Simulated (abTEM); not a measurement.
# Intensity of 100 against tilt in Se

Se in the trigonal space group P3₁21, a = 4.460 Å and c = 5.064 Å. A beam of 300 keV electrons is tilted in steps through the Bragg condition of 100 (1.0 on the axis, a tilt of 2.55 mrad), in a multislice simulation (abTEM) with the atoms at rest. It is also turned 37 mrad off the zone axis [001], so that at the Bragg condition 75 % or more of the intensity stays in the row of reflections through the direct beam and 100.

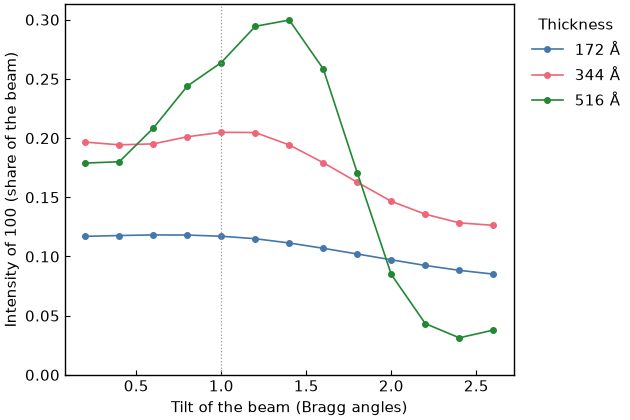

Behind 172 Å the curve is a single broad hump of 12 %. Behind 516 Å the highest value shown is 30 %, at 1.4 Bragg angles. With only the direct and one diffracted beam the curve would be the same on both sides of 1.0. Here it is 18.0 % at 0.4 and 25.8 % at 1.6, so other beams take part.

Cost of the run (abTEM, rocking curves, Se): 21 s of wall time on 1 thread of Arm Neoverse V2, shared host.
